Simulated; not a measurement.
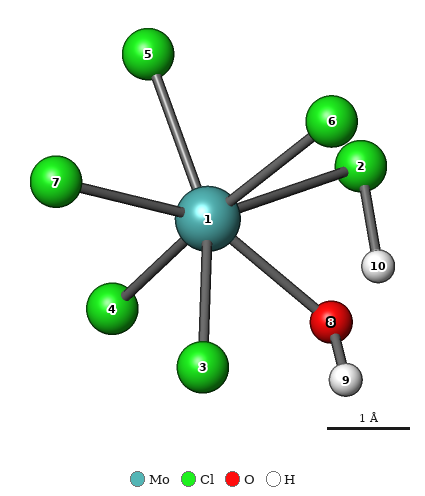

Figure 1. The structure as given in the input (ball-and-stick view, seen at a tilt; atoms are numbered from 1 in the order of the input). Sticks mark near contacts. Bond lengths as drawn: Cl–H 1.47 Å, Cl–Mo 2.30 to 2.92 Å, H–O 0.98 Å and Mo–O 2.03 Å.

Molecular dynamics of MoH₂Cl₆O (part 1 of 3)

The run: molecular dynamics of MoH₂Cl₆O. Method and program: RKS PBE/def2-SVP.

It belongs to a series of runs on one base structure; here: dynamics from the highest image of the converged band. Figures and captions count atoms from 1; the log counts them from 0 in places.

## Input
```yaml
crystal:
  periodic: [false, false, false]
  atoms:
    - { symbol: Mo, position_ang: [0.187201, 0.247339, -0.094063] }
    - { symbol: Cl, position_ang: [-0.67049, 0.629224, 2.671422] }
    - { symbol: Cl, position_ang: [2.387669, 0.257977, -1.120396] }
    - { symbol: Cl, position_ang: [-0.169452, 2.511066, -0.301824] }
    - { symbol: Cl, position_ang: [-2.132379, -0.057325, -0.085606] }
    - { symbol: Cl, position_ang: [0.410978, -1.933151, 0.619901] }
    - { symbol: Cl, position_ang: [-0.212898, -0.248201, -2.343146] }
    - { symbol: O, position_ang: [1.534027, 0.749571, 1.334787] }
    - { symbol: H, position_ang: [2.481695, 0.649903, 1.086459] }
    - { symbol: H, position_ang: [0.761349, 0.748297, 2.351267] }
basis:
  gaussian: { orbitals: def2-SVP }
hamiltonian:
  xc: pbe
md:
  timestep: 0.5
  n_steps: 200
  ensemble: nve
  temperature: 100.0
  initial_velocities: maxwell_boltzmann
  seed: 6647
```

Hardware: 4 threads of Arm Neoverse V2, 24 GiB of memory available, shared host.

Run as:
```bash
dft run input.yaml --threads 4 --pin off --max-ram 5120MiB --backend cpu --events-out ev --progress --plain --runs-dir out
```

## What the program printed
```
Engine: dft, aarch64-unknown-linux-gnu
Functional definition: PBE
  parameter kappa = 0.804
  parameter beta = 0.06672455060314922
  exchange = pbe_x(kappa = kappa, mu = beta*pi^2/3)
  correlation = pbe_c(beta = beta)
1732 factors; their error is unknown
mean field evaluation 1: about -79011.8551 eV, gradient 6.2e1 eV
mean field evaluation 2: about -78734.7288 eV, gradient 2.9e2 eV
mean field evaluation 4: about -79006.2808 eV, gradient 7.6e1 eV
mean field evaluation 8: about -79019.5476 eV, gradient 2.1e0 eV
mean field evaluation 16: about -79019.4760 eV, gradient 5.0e-2 eV
mean field evaluation 32: about -78972.2879 eV, gradient 1.1e2 eV
mean field -79019.47601739 eV, -2903.9121823145 hartree, gradient 2.0e-5 eV, S^2 0.000000; 4 other end points of the search recorded, 0 dependent functions left out
the calculation of the forces begins
reference -79019.47609408 eV, -2903.9121851330 hartree; 63, 63 occupied and 100, 100 virtual orbitals, 1732 factors
md step     0: t =     0.00 fs  T =   100.0 K  F+E_penalty+E_count = -79019.47601739 eV  E_kin = 0.103408 eV  conserved = -79019.37260939 eV  (141 SCF iters)
these checks for a lower state are left out or cut short: starts, cluster_reference, orbital_swaps, neighbouring_geometries, increment
1732 factors; their error is unknown
mean field -79019.47516982 eV, -2903.9121511668 hartree, gradient 1.9e-5 eV, S^2 0.000000; 0 other end points of the search recorded, 0 dependent functions left out
the calculation of the forces begins
reference -79019.47524652 eV, -2903.9121539854 hartree; 63, 63 occupied and 100, 100 virtual orbitals, 1732 factors
md step     1: t =     0.50 fs  T =    99.2 K  F+E_penalty+E_count = -79019.47516982 eV  E_kin = 0.102579 eV  conserved = -79019.37259105 eV  (38 SCF iters)
[... from here on the SCF iterations and repeated set-up lines of each step are left out, up to the last step ...]
md step     2: t =     1.00 fs  T =    97.1 K  F+E_penalty+E_count = -79019.47294232 eV  E_kin = 0.100408 eV  conserved = -79019.37253460 eV  (38 SCF iters)
md step     3: t =     1.50 fs  T =    94.5 K  F+E_penalty+E_count = -79019.47021725 eV  E_kin = 0.097752 eV  conserved = -79019.37246503 eV  (38 SCF iters)
md step     4: t =     2.00 fs  T =    92.5 K  F+E_penalty+E_count = -79019.46807292 eV  E_kin = 0.095656 eV  conserved = -79019.37241659 eV  (38 SCF iters)
md step     5: t =     2.50 fs  T =    91.7 K  F+E_penalty+E_count = -79019.46725543 eV  E_kin = 0.094841 eV  conserved = -79019.37241481 eV  (29 SCF iters)
md step     6: t =     3.00 fs  T =    92.2 K  F+E_penalty+E_count = -79019.46779274 eV  E_kin = 0.095333 eV  conserved = -79019.37245995 eV  (39 SCF iters)
md step     7: t =     3.50 fs  T =    93.3 K  F+E_penalty+E_count = -79019.46899037 eV  E_kin = 0.096463 eV  conserved = -79019.37252720 eV  (39 SCF iters)
md step     8: t =     4.00 fs  T =    94.0 K  F+E_penalty+E_count = -79019.46980791 eV  E_kin = 0.097226 eV  conserved = -79019.37258191 eV  (39 SCF iters)
md step     9: t =     4.50 fs  T =    93.6 K  F+E_penalty+E_count = -79019.46938417 eV  E_kin = 0.096784 eV  conserved = -79019.37260001 eV  (39 SCF iters)
md step    10: t =     5.00 fs  T =    91.7 K  F+E_penalty+E_count = -79019.46741702 eV  E_kin = 0.094840 eV  conserved = -79019.37257701 eV  (39 SCF iters)
md step    11: t =     5.50 fs  T =    88.7 K  F+E_penalty+E_count = -79019.46424393 eV  E_kin = 0.091718 eV  conserved = -79019.37252592 eV  (39 SCF iters)
md step    12: t =     6.00 fs  T =    85.3 K  F+E_penalty+E_count = -79019.46064717 eV  E_kin = 0.088179 eV  conserved = -79019.37246838 eV  (39 SCF iters)
md step    13: t =     6.50 fs  T =    82.3 K  F+E_penalty+E_count = -79019.45751838 eV  E_kin = 0.085093 eV  conserved = -79019.37242542 eV  (39 SCF iters)
md step    14: t =     7.00 fs  T =    80.4 K  F+E_penalty+E_count = -79019.45552730 eV  E_kin = 0.083116 eV  conserved = -79019.37241131 eV  (30 SCF iters)
md step    15: t =     7.50 fs  T =    79.7 K  F+E_penalty+E_count = -79019.45489558 eV  E_kin = 0.082465 eV  conserved = -79019.37243012 eV  (30 SCF iters)
md step    16: t =     8.00 fs  T =    80.1 K  F+E_penalty+E_count = -79019.45532761 eV  E_kin = 0.082852 eV  conserved = -79019.37247575 eV  (38 SCF iters)
md step    17: t =     8.50 fs  T =    80.8 K  F+E_penalty+E_count = -79019.45610950 eV  E_kin = 0.083576 eV  conserved = -79019.37253313 eV  (38 SCF iters)
md step    18: t =     9.00 fs  T =    81.0 K  F+E_penalty+E_count = -79019.45635625 eV  E_kin = 0.083776 eV  conserved = -79019.37257993 eV  (39 SCF iters)
md step    19: t =     9.50 fs  T =    80.0 K  F+E_penalty+E_count = -79019.45535418 eV  E_kin = 0.082758 eV  conserved = -79019.37259569 eV  (38 SCF iters)
md step    20: t =    10.00 fs  T =    77.7 K  F+E_penalty+E_count = -79019.45288193 eV  E_kin = 0.080312 eV  conserved = -79019.37257003 eV  (38 SCF iters)
md step    21: t =    10.50 fs  T =    74.3 K  F+E_penalty+E_count = -79019.44936549 eV  E_kin = 0.076855 eV  conserved = -79019.37251008 eV  (38 SCF iters)
md step    22: t =    11.00 fs  T =    70.9 K  F+E_penalty+E_count = -79019.44574722 eV  E_kin = 0.073305 eV  conserved = -79019.37244259 eV  (38 SCF iters)
md step    23: t =    11.50 fs  T =    68.3 K  F+E_penalty+E_count = -79019.44306701 eV  E_kin = 0.070664 eV  conserved = -79019.37240277 eV  (38 SCF iters)
md step    24: t =    12.00 fs  T =    67.2 K  F+E_penalty+E_count = -79019.44193916 eV  E_kin = 0.069528 eV  conserved = -79019.37241165 eV  (40 SCF iters)
md step    25: t =    12.50 fs  T =    67.5 K  F+E_penalty+E_count = -79019.44222799 eV  E_kin = 0.069763 eV  conserved = -79019.37246453 eV  (39 SCF iters)
md step    26: t =    13.00 fs  T =    68.3 K  F+E_penalty+E_count = -79019.44311930 eV  E_kin = 0.070586 eV  conserved = -79019.37253368 eV  (40 SCF iters)
md step    27: t =    13.50 fs  T =    68.6 K  F+E_penalty+E_count = -79019.44354437 eV  E_kin = 0.070960 eV  conserved = -79019.37258404 eV  (40 SCF iters)
md step    28: t =    14.00 fs  T =    67.8 K  F+E_penalty+E_count = -79019.44270509 eV  E_kin = 0.070110 eV  conserved = -79019.37259530 eV  (39 SCF iters)
md step    29: t =    14.50 fs  T =    65.6 K  F+E_penalty+E_count = -79019.44040865 eV  E_kin = 0.067843 eV  conserved = -79019.37256568 eV  (40 SCF iters)
md step    30: t =    15.00 fs  T =    62.5 K  F+E_penalty+E_count = -79019.43709890 eV  E_kin = 0.064587 eV  conserved = -79019.37251140 eV  (40 SCF iters)
md step    31: t =    15.50 fs  T =    59.2 K  F+E_penalty+E_count = -79019.43361985 eV  E_kin = 0.061166 eV  conserved = -79019.37245384 eV  (40 SCF iters)
md step    32: t =    16.00 fs  T =    56.5 K  F+E_penalty+E_count = -79019.43086784 eV  E_kin = 0.058453 eV  conserved = -79019.37241453 eV  (40 SCF iters)
md step    33: t =    16.50 fs  T =    55.2 K  F+E_penalty+E_count = -79019.42946059 eV  E_kin = 0.057054 eV  conserved = -79019.37240618 eV  (32 SCF iters)
md step    34: t =    17.00 fs  T =    55.2 K  F+E_penalty+E_count = -79019.42953068 eV  E_kin = 0.057099 eV  conserved = -79019.37243135 eV  (31 SCF iters)
md step    35: t =    17.50 fs  T =    56.3 K  F+E_penalty+E_count = -79019.43068515 eV  E_kin = 0.058203 eV  conserved = -79019.37248201 eV  (38 SCF iters)
md step    36: t =    18.00 fs  T =    57.6 K  F+E_penalty+E_count = -79019.43214026 eV  E_kin = 0.059601 eV  conserved = -79019.37253949 eV  (40 SCF iters)
md step    37: t =    18.50 fs  T =    58.4 K  F+E_penalty+E_count = -79019.43301033 eV  E_kin = 0.060429 eV  conserved = -79019.37258103 eV  (40 SCF iters)
md step    38: t =    19.00 fs  T =    58.1 K  F+E_penalty+E_count = -79019.43266926 eV  E_kin = 0.060083 eV  conserved = -79019.37258646 eV  (40 SCF iters)
md step    39: t =    19.50 fs  T =    56.6 K  F+E_penalty+E_count = -79019.43105966 eV  E_kin = 0.058511 eV  conserved = -79019.37254899 eV  (40 SCF iters)
md step    40: t =    20.00 fs  T =    54.4 K  F+E_penalty+E_count = -79019.42878705 eV  E_kin = 0.056305 eV  conserved = -79019.37248237 eV  (40 SCF iters)
md step    41: t =    20.50 fs  T =    52.7 K  F+E_penalty+E_count = -79019.42689413 eV  E_kin = 0.054475 eV  conserved = -79019.37241867 eV  (32 SCF iters)
md step    42: t =    21.00 fs  T =    52.2 K  F+E_penalty+E_count = -79019.42636653 eV  E_kin = 0.053975 eV  conserved = -79019.37239197 eV  (30 SCF iters)
md step    43: t =    21.50 fs  T =    53.4 K  F+E_penalty+E_count = -79019.42761561 eV  E_kin = 0.055198 eV  conserved = -79019.37241741 eV  (30 SCF iters)
md step    44: t =    22.00 fs  T =    55.9 K  F+E_penalty+E_count = -79019.43024758 eV  E_kin = 0.057766 eV  conserved = -79019.37248170 eV  (32 SCF iters)
md step    45: t =    22.50 fs  T =    58.7 K  F+E_penalty+E_count = -79019.43326633 eV  E_kin = 0.060715 eV  conserved = -79019.37255114 eV  (39 SCF iters)
md step    46: t =    23.00 fs  T =    60.9 K  F+E_penalty+E_count = -79019.43558403 eV  E_kin = 0.062991 eV  conserved = -79019.37259277 eV  (40 SCF iters)
md step    47: t =    23.50 fs  T =    61.8 K  F+E_penalty+E_count = -79019.43653223 eV  E_kin = 0.063942 eV  conserved = -79019.37259056 eV  (40 SCF iters)
md step    48: t =    24.00 fs  T =    61.5 K  F+E_penalty+E_count = -79019.43611806 eV  E_kin = 0.063568 eV  conserved = -79019.37254990 eV  (40 SCF iters)
md step    49: t =    24.50 fs  T =    60.4 K  F+E_penalty+E_count = -79019.43495312 eV  E_kin = 0.062463 eV  conserved = -79019.37249058 eV  (39 SCF iters)
md step    50: t =    25.00 fs  T =    59.5 K  F+E_penalty+E_count = -79019.43395239 eV  E_kin = 0.061516 eV  conserved = -79019.37243591 eV  (40 SCF iters)
md step    51: t =    25.50 fs  T =    59.5 K  F+E_penalty+E_count = -79019.43396521 eV  E_kin = 0.061560 eV  conserved = -79019.37240533 eV  (30 SCF iters)
md step    52: t =    26.00 fs  T =    61.0 K  F+E_penalty+E_count = -79019.43547059 eV  E_kin = 0.063062 eV  conserved = -79019.37240820 eV  (30 SCF iters)
md step    53: t =    26.50 fs  T =    63.8 K  F+E_penalty+E_count = -79019.43842285 eV  E_kin = 0.065980 eV  conserved = -79019.37244318 eV  (38 SCF iters)
md step    54: t =    27.00 fs  T =    67.5 K  F+E_penalty+E_count = -79019.44227521 eV  E_kin = 0.069777 eV  conserved = -79019.37249825 eV  (39 SCF iters)
md step    55: t =    27.50 fs  T =    71.2 K  F+E_penalty+E_count = -79019.44617612 eV  E_kin = 0.073624 eV  conserved = -79019.37255222 eV  (39 SCF iters)
md step    56: t =    28.00 fs  T =    74.2 K  F+E_penalty+E_count = -79019.44929709 eV  E_kin = 0.076714 eV  conserved = -79019.37258261 eV  (39 SCF iters)
md step    57: t =    28.50 fs  T =    76.0 K  F+E_penalty+E_count = -79019.45118855 eV  E_kin = 0.078616 eV  conserved = -79019.37257302 eV  (39 SCF iters)
md step    58: t =    29.00 fs  T =    76.9 K  F+E_penalty+E_count = -79019.45202460 eV  E_kin = 0.079501 eV  conserved = -79019.37252400 eV  (39 SCF iters)
md step    59: t =    29.50 fs  T =    77.5 K  F+E_penalty+E_count = -79019.45258352 eV  E_kin = 0.080127 eV  conserved = -79019.37245698 eV  (38 SCF iters)
md step    60: t =    30.00 fs  T =    78.8 K  F+E_penalty+E_count = -79019.45391032 eV  E_kin = 0.081504 eV  conserved = -79019.37240642 eV  (39 SCF iters)
md step    61: t =    30.50 fs  T =    81.6 K  F+E_penalty+E_count = -79019.45678814 eV  E_kin = 0.084387 eV  conserved = -79019.37240102 eV  (39 SCF iters)
md step    62: t =    31.00 fs  T =    85.9 K  F+E_penalty+E_count = -79019.46130421 eV  E_kin = 0.088859 eV  conserved = -79019.37244551 eV  (38 SCF iters)
md step    63: t =    31.50 fs  T =    91.2 K  F+E_penalty+E_count = -79019.46677944 eV  E_kin = 0.094262 eV  conserved = -79019.37251724 eV  (39 SCF iters)
md step    64: t =    32.00 fs  T =    96.2 K  F+E_penalty+E_count = -79019.47211036 eV  E_kin = 0.099530 eV  conserved = -79019.37258064 eV  (39 SCF iters)
md step    65: t =    32.50 fs  T =   100.3 K  F+E_penalty+E_count = -79019.47631181 eV  E_kin = 0.103704 eV  conserved = -79019.37260760 eV  (39 SCF iters)
md step    66: t =    33.00 fs  T =   102.9 K  F+E_penalty+E_count = -79019.47895364 eV  E_kin = 0.106364 eV  conserved = -79019.37259007 eV  (39 SCF iters)
md step    67: t =    33.50 fs  T =   104.2 K  F+E_penalty+E_count = -79019.48029653 eV  E_kin = 0.107757 eV  conserved = -79019.37253954 eV  (39 SCF iters)
md step    68: t =    34.00 fs  T =   105.1 K  F+E_penalty+E_count = -79019.48112414 eV  E_kin = 0.108647 eV  conserved = -79019.37247742 eV  (38 SCF iters)
md step    69: t =    34.50 fs  T =   106.4 K  F+E_penalty+E_count = -79019.48240425 eV  E_kin = 0.109977 eV  conserved = -79019.37242743 eV  (39 SCF iters)
md step    70: t =    35.00 fs  T =   108.8 K  F+E_penalty+E_count = -79019.48492581 eV  E_kin = 0.112520 eV  conserved = -79019.37240556 eV  (39 SCF iters)
md step    71: t =    35.50 fs  T =   112.8 K  F+E_penalty+E_count = -79019.48903736 eV  E_kin = 0.116619 eV  conserved = -79019.37241829 eV  (38 SCF iters)
md step    72: t =    36.00 fs  T =   118.1 K  F+E_penalty+E_count = -79019.49454038 eV  E_kin = 0.122079 eV  conserved = -79019.37246134 eV  (124 SCF iters)
md step    73: t =    36.50 fs  T =   124.0 K  F+E_penalty+E_count = -79019.50075764 eV  E_kin = 0.128237 eV  conserved = -79019.37252057 eV  (38 SCF iters)
md step    74: t =    37.00 fs  T =   129.8 K  F+E_penalty+E_count = -79019.50675938 eV  E_kin = 0.134184 eV  conserved = -79019.37257546 eV  (39 SCF iters)
md step    75: t =    37.50 fs  T =   134.5 K  F+E_penalty+E_count = -79019.51169143 eV  E_kin = 0.139087 eV  conserved = -79019.37260449 eV  (39 SCF iters)
md step    76: t =    38.00 fs  T =   137.8 K  F+E_penalty+E_count = -79019.51510751 eV  E_kin = 0.142513 eV  conserved = -79019.37259418 eV  (39 SCF iters)
md step    77: t =    38.50 fs  T =   139.9 K  F+E_penalty+E_count = -79019.51716953 eV  E_kin = 0.144622 eV  conserved = -79019.37254761 eV  (39 SCF iters)
md step    78: t =    39.00 fs  T =   141.3 K  F+E_penalty+E_count = -79019.51859449 eV  E_kin = 0.146109 eV  conserved = -79019.37248592 eV  (39 SCF iters)
md step    79: t =    39.50 fs  T =   143.0 K  F+E_penalty+E_count = -79019.52032791 eV  E_kin = 0.147888 eV  conserved = -79019.37243962 eV  (39 SCF iters)
md step    80: t =    40.00 fs  T =   145.7 K  F+E_penalty+E_count = -79019.52307962 eV  E_kin = 0.150648 eV  conserved = -79019.37243209 eV  (39 SCF iters)
md step    81: t =    40.50 fs  T =   149.4 K  F+E_penalty+E_count = -79019.52697067 eV  E_kin = 0.154505 eV  conserved = -79019.37246575 eV  (39 SCF iters)
md step    82: t =    41.00 fs  T =   153.7 K  F+E_penalty+E_count = -79019.53149619 eV  E_kin = 0.158975 eV  conserved = -79019.37252098 eV  (39 SCF iters)
md step    83: t =    41.50 fs  T =   157.9 K  F+E_penalty+E_count = -79019.53581686 eV  E_kin = 0.163247 eV  conserved = -79019.37256949 eV  (39 SCF iters)
md step    84: t =    42.00 fs  T =   161.1 K  F+E_penalty+E_count = -79019.53918927 eV  E_kin = 0.166599 eV  conserved = -79019.37258989 eV  (39 SCF iters)
md step    85: t =    42.50 fs  T =   163.2 K  F+E_penalty+E_count = -79019.54129600 eV  E_kin = 0.168719 eV  conserved = -79019.37257717 eV  (39 SCF iters)
md step    86: t =    43.00 fs  T =   164.2 K  F+E_penalty+E_count = -79019.54233374 eV  E_kin = 0.169793 eV  conserved = -79019.37254053 eV  (39 SCF iters)
md step    87: t =    43.50 fs  T =   164.8 K  F+E_penalty+E_count = -79019.54287541 eV  E_kin = 0.170378 eV  conserved = -79019.37249711 eV  (39 SCF iters)
md step    88: t =    44.00 fs  T =   165.5 K  F+E_penalty+E_count = -79019.54360999 eV  E_kin = 0.171147 eV  conserved = -79019.37246322 eV  (39 SCF iters)
md step    89: t =    44.50 fs  T =   166.9 K  F+E_penalty+E_count = -79019.54508237 eV  E_kin = 0.172633 eV  conserved = -79019.37244898 eV  (39 SCF iters)
md step    90: t =    45.00 fs  T =   169.3 K  F+E_penalty+E_count = -79019.54751749 eV  E_kin = 0.175058 eV  conserved = -79019.37245955 eV  (39 SCF iters)
md step    91: t =    45.50 fs  T =   172.4 K  F+E_penalty+E_count = -79019.55075342 eV  E_kin = 0.178263 eV  conserved = -79019.37249056 eV  (39 SCF iters)
md step    92: t =    46.00 fs  T =   175.8 K  F+E_penalty+E_count = -79019.55430116 eV  E_kin = 0.181769 eV  conserved = -79019.37253227 eV  (37 SCF iters)
md step    93: t =    46.50 fs  T =   178.8 K  F+E_penalty+E_count = -79019.55750196 eV  E_kin = 0.184932 eV  conserved = -79019.37257029 eV  (38 SCF iters)
md step    94: t =    47.00 fs  T =   181.0 K  F+E_penalty+E_count = -79019.55975448 eV  E_kin = 0.187164 eV  conserved = -79019.37259003 eV  (39 SCF iters)
md step    95: t =    47.50 fs  T =   182.0 K  F+E_penalty+E_count = -79019.56074895 eV  E_kin = 0.188168 eV  conserved = -79019.37258046 eV  (39 SCF iters)
md step    96: t =    48.00 fs  T =   181.9 K  F+E_penalty+E_count = -79019.56063177 eV  E_kin = 0.188090 eV  conserved = -79019.37254157 eV  (39 SCF iters)
md step    97: t =    48.50 fs  T =   181.3 K  F+E_penalty+E_count = -79019.56000413 eV  E_kin = 0.187519 eV  conserved = -79019.37248548 eV  (39 SCF iters)
md step    98: t =    49.00 fs  T =   181.1 K  F+E_penalty+E_count = -79019.55971862 eV  E_kin = 0.187281 eV  conserved = -79019.37243728 eV  (38 SCF iters)
md step    99: t =    49.50 fs  T =   181.9 K  F+E_penalty+E_count = -79019.56051174 eV  E_kin = 0.188092 eV  conserved = -79019.37241958 eV  (39 SCF iters)
md step   100: t =    50.00 fs  T =   183.9 K  F+E_penalty+E_count = -79019.56265312 eV  E_kin = 0.190211 eV  conserved = -79019.37244252 eV  (39 SCF iters)
md step   101: t =    50.50 fs  T =   186.9 K  F+E_penalty+E_count = -79019.56579479 eV  E_kin = 0.193299 eV  conserved = -79019.37249587 eV  (38 SCF iters)
md step   102: t =    51.00 fs  T =   190.1 K  F+E_penalty+E_count = -79019.56912415 eV  E_kin = 0.196569 eV  conserved = -79019.37255494 eV  (39 SCF iters)
md step   103: t =    51.50 fs  T =   192.6 K  F+E_penalty+E_count = -79019.57173890 eV  E_kin = 0.199146 eV  conserved = -79019.37259339 eV  (39 SCF iters)
md step   104: t =    52.00 fs  T =   193.8 K  F+E_penalty+E_count = -79019.57304677 eV  E_kin = 0.200450 eV  conserved = -79019.37259655 eV  (39 SCF iters)
md step   105: t =    52.50 fs  T =   193.8 K  F+E_penalty+E_count = -79019.57299824 eV  E_kin = 0.200433 eV  conserved = -79019.37256511 eV  (38 SCF iters)
md step   106: t =    53.00 fs  T =   193.0 K  F+E_penalty+E_count = -79019.57208073 eV  E_kin = 0.199568 eV  conserved = -79019.37251264 eV  (39 SCF iters)
```

The PBE/def2-SVP dynamics run behind this (10 atoms in its input) needed 9.5 min (wall time) on 4 threads of Arm Neoverse V2. The machine was shared, so the time is rough. The program was a development build.
